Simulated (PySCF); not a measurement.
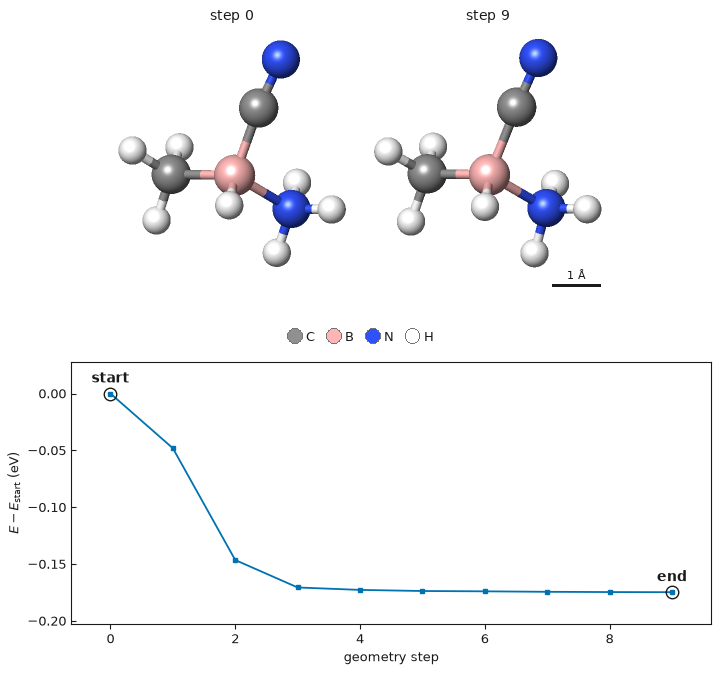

First and last geometry of a relaxation of C2H7BN2, with the history of the run. A ball-and-stick model, seen at a tilt.

The start comes from GFN2-xTB. Its atoms were then displaced at random by about 0.01 Å.

Theory: PySCF 2.14.0, density-fitted response routines, PBE0-D3(BJ)/def2-SVP geometry optimisation, gas phase. 

Read the history and describe the run.

It converged. The energy falls by 0.175 eV in 9 geometry steps. The atom that moves furthest after the best rigid fit is an H atom (0.057 Å). By element the largest moves are H 0.057 Å, B 0.050 Å, N 0.047 Å, C 0.045 Å. Among the contacts that change: B–H 1.169 → 1.224 Å, C–H 1.057 → 1.104 Å, B–C 1.653 → 1.607 Å, B–C 1.548 → 1.586 Å. Bond angles that change, for instance: H–N–H 112.5° → 108.2°, B–N–H 107.6° → 111.1°, C–B–C 111.6° → 114.2°.

Cost: the PBE0-D3(BJ)/def2-SVP geometry optimisation behind this (12 atoms in its input) needed 36 s of wall time on one thread of Arm Neoverse V1, with a peak memory of 0.44 GiB. The host was shared with other jobs.
